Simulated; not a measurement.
A series of calculations on SiH6O

### Relaxation

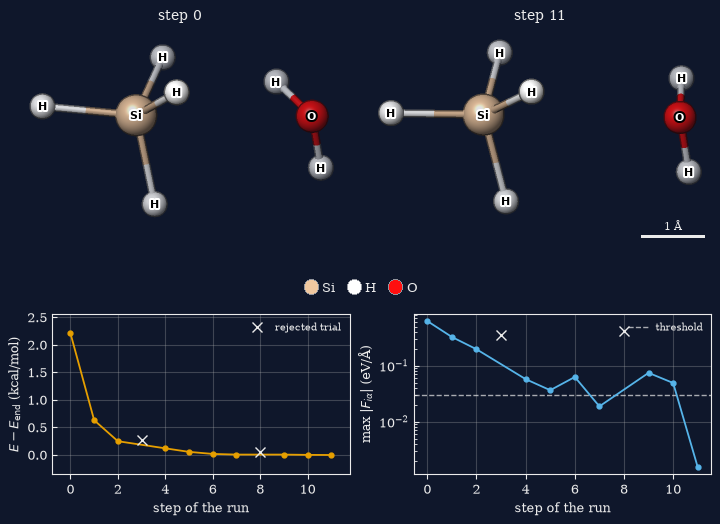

First and last geometry of a relaxation of SiH6O, with the history of the run. Style: ball-and-stick. Shown at a tilt.

The run was meant to prepare an end point of a later path (reaction) calculation, from a guessed geometry; whether the relaxed structure still is that end point isn't judged here.

Level of theory: RKS revPBE-D4/def2-SVPD.

The input:
```yaml
crystal:
  periodic: [false, false, false]
  atoms:
    - { symbol: Si, position_ang: [0.289326, 0.058255, -0.108311] }
    - { symbol: H, position_ang: [0.157443, -0.018244, 1.36155] }
    - { symbol: H, position_ang: [1.762206, -0.006166, -0.423038] }
    - { symbol: H, position_ang: [-0.262687, 1.349619, -0.624281] }
    - { symbol: H, position_ang: [-0.372101, -1.125561, -0.750008] }
    - { symbol: O, position_ang: [-2.400782, 0.052273, 0.939187] }
    - { symbol: H, position_ang: [-2.746301, -0.841612, 0.758744] }
    - { symbol: H, position_ang: [-1.689304, -0.098263, 1.609957] }
basis:
  gaussian: { orbitals: def2-SVPD }
hamiltonian:
  xc: revpbe
  dispersion: d4
relax:
  f_tol: 0.03
  max_steps: 50
output:
  orbitals: {}
```

Launched with:
```bash
dft run input.yaml --threads 2 --pin off --max-ram 3072MiB --backend cpu --events-out ev --progress --plain --runs-dir out
```

Question: What do the curves and the structures tell?

Answer: It converged. The largest move after the best rigid fit is that of H8, 0.75 Å. By element the largest moves are H 0.75 Å, Si 0.21 Å, O 0.14 Å. Among the contacts that change: Si1–H2 1.478 → 1.502 Å, O6–H8 0.989 → 0.973 Å. After 9 accepted moves (11 points after the start) the energy has fallen by 2.21 kcal/mol. Largest force component: 0.63 eV/Å at the start, 0.0015 eV/Å at the end. The line search rejected the trial steps at points 3, 8 of the run, counted from 0. The forces were under the threshold at step 7 (counted from 0), but the run went on from there. Cost: 13 s on 2 threads of Arm Neoverse V2, on a shared host, peak memory 0.14 GiB.

| step | E − E(0), kcal/mol | largest force component, eV/Å | note |
| --- | --- | --- | --- |
| 0 | 0.00 | 0.6266 |  |
| 1 | -1.58 | 0.3257 |  |
| 2 | -1.96 | 0.1968 |  |
| 3 | -1.94 | 0.3607 | rejected |
| 4 | -2.09 | 0.0576 |  |
| 5 | -2.16 | 0.0365 |  |
| 6 | -2.19 | 0.0629 |  |
| 7 | -2.21 | 0.0188 |  |
| 8 | -2.16 | 0.4177 | rejected |
| 9 | -2.21 | 0.0746 |  |
| 10 | -2.21 | 0.0492 |  |
| 11 | -2.21 | 0.0015 |  |

### Relaxation

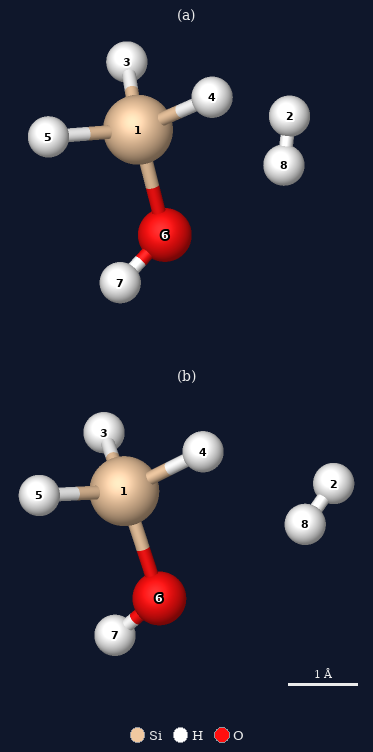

The structure of SiH6O before (top) and after (bottom) a relaxation, at one scale.

The picture is a ball-and-stick view, seen at a tilt.

The run was meant to prepare an end point of a later path (reaction) calculation, from a guessed geometry; whether the relaxed structure still is that end point isn't judged here.

The calculation used RKS revPBE-D4/def2-SVPD. (no spin polarisation; force threshold 0.03 eV/Å; at most 50 steps)

Describe what moved and what it gained.

After 12 accepted moves (16 points after the start) the energy has fallen by 3.40 kcal/mol. The largest force component goes from 1.7 to 0.0062 eV/Å. The line search rejected the trial steps at points 3, 7, 11, 15 of the run, counted from 0. H2 moves most after the best rigid fit: 0.76 Å. By element the largest moves are H 0.76 Å, O 0.34 Å, Si 0.26 Å. Near-neighbour distances that change, for instance: H2–H8 0.719 → 0.765 Å, Si1–O6 1.693 → 1.704 Å, Si1–H3 1.500 → 1.505 Å, Si1–H4 1.501 → 1.496 Å. Bond angles that change, for instance: H4–Si1–O6 110.0° → 105.0°, H5–Si1–O6 108.5° → 111.1°. Among other motions, groups turn about Si1–O6 by about 55°. Cost: 18 s on 2 threads of Arm Neoverse V2, with other jobs on the host, peak memory 0.15 GiB.

Limits of the set-up: the start holds two separate molecules, 2.2 Å apart at their closest, whose relative position is a soft coordinate.

### Path

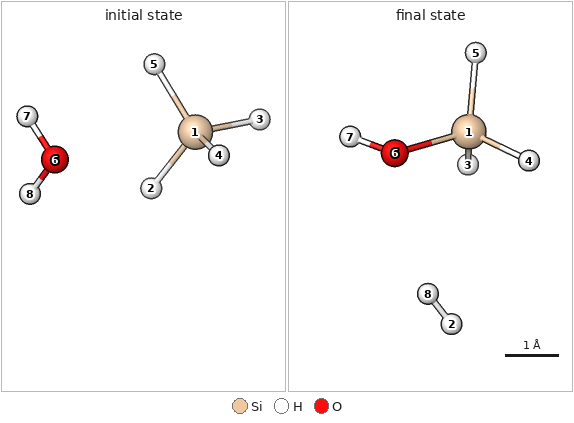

The two relaxed end points of a path for SiH6O, made up at the start of SiH₄ and H2O. A ball-and-stick model, seen at a tilt.

These are results of RKS revPBE-D4/def2-SVPD, not measurements.

Settings: 7 movable images; climbing image; force threshold 0.05 eV/Å; iteration limit 60.

Start:
```xyz
8

Si    0.4863    0.0567   -0.1735
H     0.5297   -0.0193    1.3256
H     1.9021    0.0411   -0.6864
H    -0.1780    1.3238   -0.6181
H    -0.2296   -1.1403   -0.7290
O    -2.5238    0.0251    0.9908
H    -2.8887   -0.8320    0.7111
H    -2.3602   -0.0848    1.9433
```

End:
```xyz
8

Si   -0.3790   -0.1582   -0.6004
H    -0.2080    0.8967    2.9175
H     0.7532   -0.9102    0.0463
H    -0.1512    1.3170   -0.4967
H    -0.4712   -0.5768   -2.0441
O    -1.8502   -0.4364    0.2127
H    -2.1731   -1.3520    0.2122
H    -0.7827    0.5902    2.5163
```

Q: What barrier does the band find between them, and by what path?

A: The highest point, image 3, lies 37.3 kcal/mol above the start and 44.3 kcal/mol above the end; the end is at −7.0 kcal/mol relative to the start. Breaking: O6–H8 (0.97 → 1.15 at the top → 2.74 Å), Si1–H2 (1.50 → 1.82 at the top → 3.68 Å). Forming: H2–H8 (2.96 → 1.13 at the top → 0.76 Å), Si1–O6 (3.23 → 1.98 at the top → 1.70 Å). The band is converged.

Energies of the converged images:

```tsv
image	path (Å)	E (kcal/mol)
0	0.00	0.0
1	0.96	0.8
2	1.92	10.3
3	2.89	37.3
4	3.38	19.2
5	3.87	1.9
6	4.35	-4.9
7	4.84	-6.7
8	5.33	-7.0
```

The geometry at the top of the path:

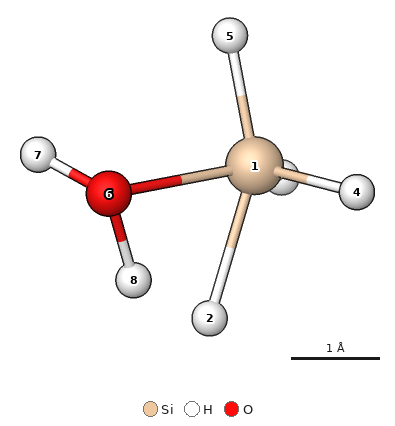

Limits of the set-up: the start holds two separate molecules, 3.0 Å apart at their closest, whose relative position is a soft coordinate.
